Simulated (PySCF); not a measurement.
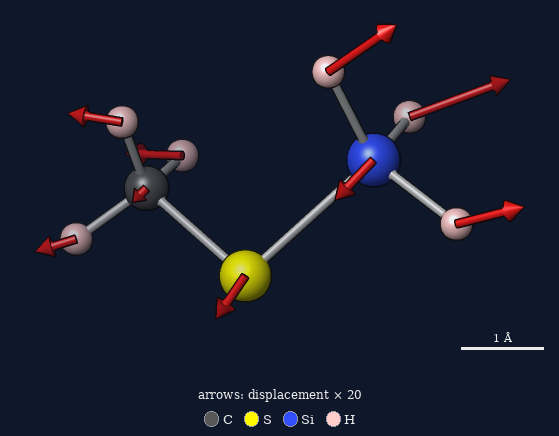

This is a relaxation of CH6SSi. The starting structure is drawn; red arrows show the displacements, 20 times their true length. The two geometries are superimposed by the best rigid fit.

The picture is a ball-and-stick view, seen at a tilt.

The start comes from GFN2-xTB.

All numbers below come from PBE0-D3(BJ)/def2-SVP geometry optimisation, gas phase (PySCF 2.14.0, density-fitted response routines). 

> Atoms of which element are displaced furthest, and by how much?

Hydrogen: up to 0.067 Å, against 0.035 Å for silicon.

> What happened in the run?

After 3 geometry steps the energy has fallen by 8.19 kJ/mol. The largest force component goes from 1.1 to 0.0058 eV/Å. The largest move after the best rigid fit is that of an H atom, 0.067 Å. By element the largest moves are H 0.067 Å, Si 0.035 Å, S 0.034 Å, C 0.013 Å. Some distances before and after: H–Si 1.449 → 1.491 Å, C–H 1.086 → 1.100 Å. Among the angles between lasting bonds that change: H–Si–H 113.5° → 110.0°, S–Si–H 107.9° → 111.3°, S–Si–H 103.6° → 106.2°. The run took roughly 7 core-seconds on a shared host.
